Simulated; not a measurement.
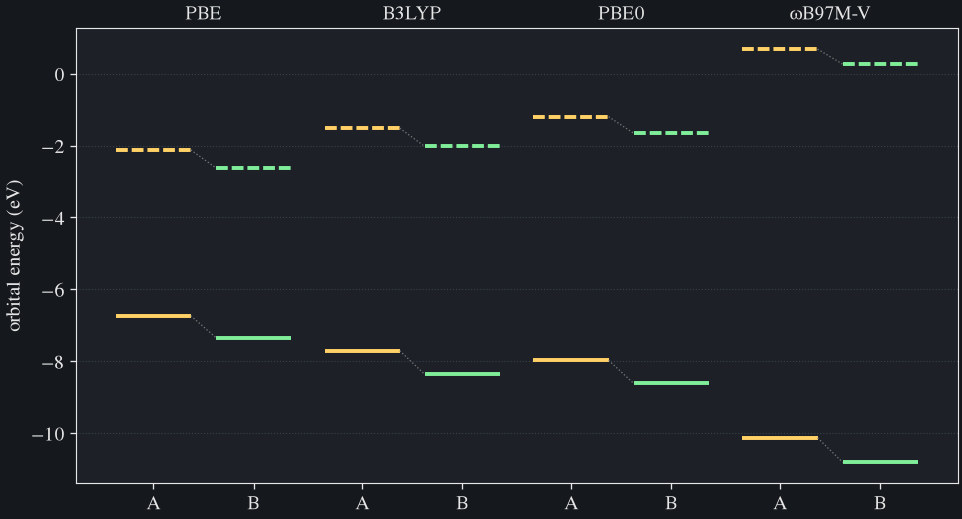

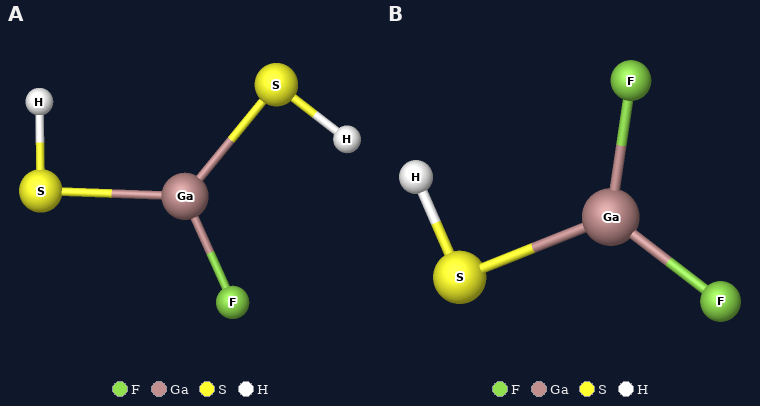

One change: A, GaH₂S₂F (SMILES [F][Ga]([SH])[SH]), becomes B, GaHSF₂ (SMILES [F][Ga]([F])[SH]). SH on Ga is replaced by F. HOMO (solid) and LUMO (dashed) computed in def2-TZVPP at PBE0-D4/def2-TZVP geometries, both minima by their frequencies, gas phase. Empty levels above zero depend strongly on the basis.

What does the change do to HOMO and LUMO?

Answer. PBE: the HOMO falls by 0.60 eV, the LUMO falls by 0.50 eV, and the separation goes from 4.61 to 4.72 eV. B3LYP: the HOMO falls by 0.66 eV, the LUMO falls by 0.51 eV, and the separation goes from 6.19 to 6.34 eV. PBE0: the HOMO falls by 0.64 eV, the LUMO falls by 0.46 eV, and the separation goes from 6.78 to 6.96 eV. ωB97M-V: the HOMO falls by 0.68 eV, the LUMO falls by 0.42 eV, and the separation goes from 10.81 to 11.08 eV.

Do the functionals agree on the effect?

Answer. They agree on the direction for both levels; the HOMO shift lies between −0.68 and −0.60 eV and the LUMO shift between −0.51 and −0.42 eV, while the separations themselves differ by up to 6.4 eV between functionals.
